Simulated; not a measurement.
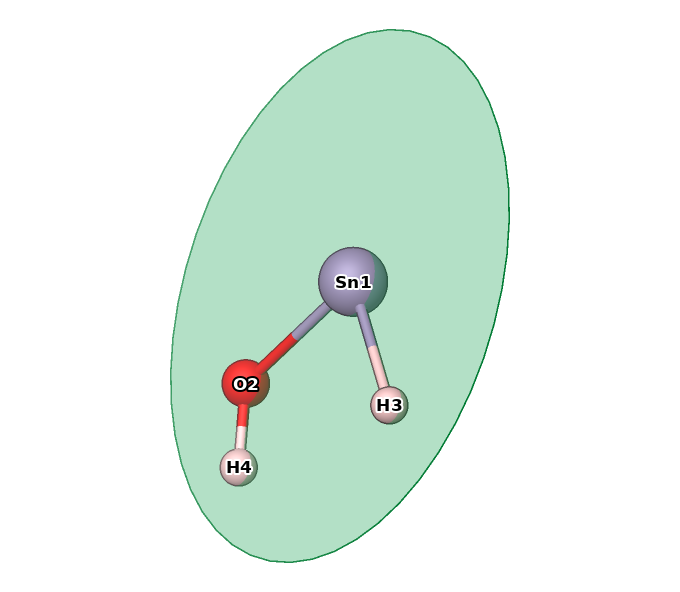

A disc through the centre of mass is drawn in. Distant atoms are faded towards the background colour. Computed geometry: PBE0-D4/def2-TZVP optimisation.

### Is the plane of the disc a mirror plane of the structure?

Yes. The reflection leaves Sn1, O2, H3, H4 in place. The point group is Cs.

Time and hardware: the PBE0-D4/def2-TZVP relaxation behind this (4 atoms in its input) took 4.1 s on 2 threads of Intel Xeon 6975P-C. The host was shared, and the program was a development build.
